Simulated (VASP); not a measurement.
# Density of states by layer: Rh(110)

A slab of 7 layers with Rh(110) faces, not relaxed. Computed with r²SCAN in VASP (a plane-wave cutoff of 300 eV and 11 × 15 × 1 k-points). The curves give the density of states an atom of a layer. Energies come in steps of 0.2 eV.

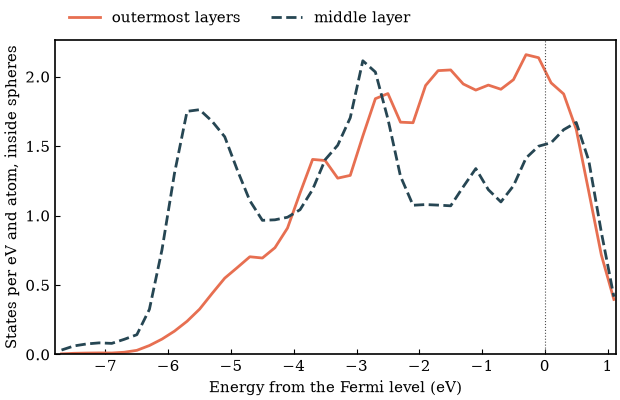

The filled d band is narrower in the outermost layers, with a standard deviation of 1.4 eV against 1.8 eV in the middle. Atoms with fewer neighbours have narrower bands, which is what this shows. The centre of the filled d band lies 1.0 eV higher in the outermost layers. The run leaves out spin–orbit coupling, which splits some of these bands by up to a few tenths of an eV.

Measured cost: 4.2 min on 2 MPI ranks of Intel Xeon 6975P-C (Granite Rapids), shared host (VASP, SCF, bands and DOS, r2SCAN, Rh, 7 atoms, k-mesh 11×15×1, cutoff 300 eV).
